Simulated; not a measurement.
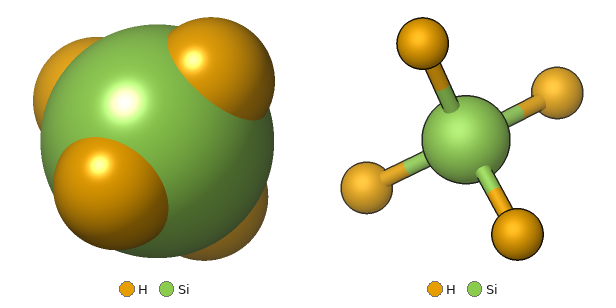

Two views of one molecule.

Computed geometry: PBE0-D4/def2-TZVP optimisation.

Question: Give the formula.

Answer: SiH₄, 5 atoms: 1 silicon and 4 hydrogen.

Question: Count the bonded pairs by element.

Answer: 4 Si–H. Sticks follow a distance rule.

Question: Give the symmetry (Schoenflies symbol).

Answer: Td.

More results for the same structure follow; atom numbers are the same in all pictures, views and colours differ.

Shape

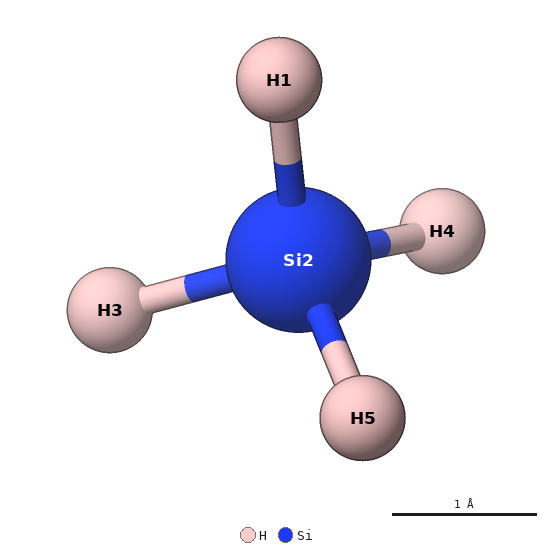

Question: Describe the coordination of atom 2.

Answer: Si2 has 4 neighbours (H1 at 1.48, H3 at 1.48, H4 at 1.48, H5 at 1.48 Å); the arrangement is tetrahedral.

Thermal motion

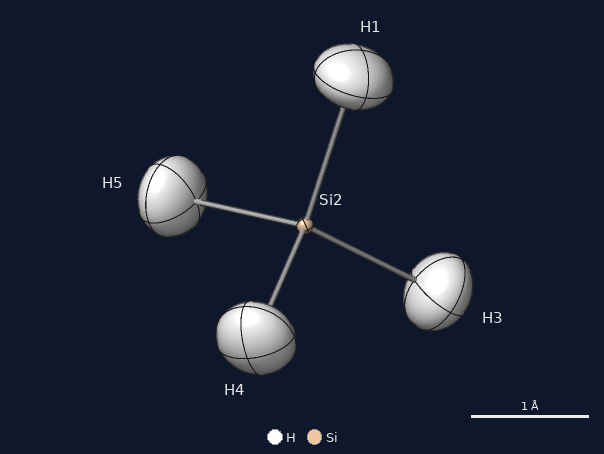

Displacement ellipsoids at the 50 % level, enlarged 2 times, from the internal vibrations of the free molecule (harmonic, no overall translation or rotation; no half-axis is drawn under 0.075 Å). Vibrations computed with RKS PBE0-D4/def2-TZVP. Temperature: 600 K.

Give the displacement parameters, one line for each set of equivalent atoms.

```json
{"atom": "H1, H3, H4, H5", "U_eq (Å²)": "0.0112", "rms amplitudes (Å)": "0.085, 0.115, 0.115"}
{"atom": "Si2", "U_eq (Å²)": "0.00008", "rms amplitudes (Å)": "0.009, 0.009, 0.009"}
```

Vibrations

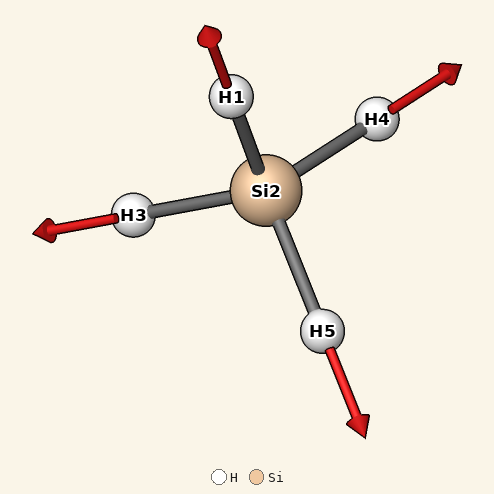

The arrows show one normal mode. Harmonic vibrations computed with RKS PBE0-D4/def2-TZVP at a stationary point of the same level.

Question: Describe the motion.

Answer: Mostly in-phase stretching of 4 Si–H bonds.

Question: At what wavenumber does it lie?

Answer: 2235 cm⁻¹; it is mode 6 of 9 counted from the lowest.

Charges

The questions are on Mulliken charges. Method: RKS PBE0-D4/def2-TZVP.

List the Mulliken charges.

| atom | value (e) |
| --- | --- |
| H1 | −0.02 |
| Si2 | 0.07 |
| H3 | −0.02 |
| H4 | −0.02 |
| H5 | −0.02 |

Mulliken values depend strongly on the basis set and can even reverse the polarity of a bond.

Wall time of the runs with 5 atoms in the input: PBE0-D4/def2-TZVP relaxation, 0.75 s; PBE0-D4/def2-TZVP vibrational analysis, 1 s. They ran on 8 threads of Arm Neoverse V2. Launch command: `dft run in.yaml --threads 8 --pin off --events-out ev --progress --plain --max-ram 19148MiB`. This isn't a like-for-like benchmark. The hosts were shared with other jobs. The program was a development build.
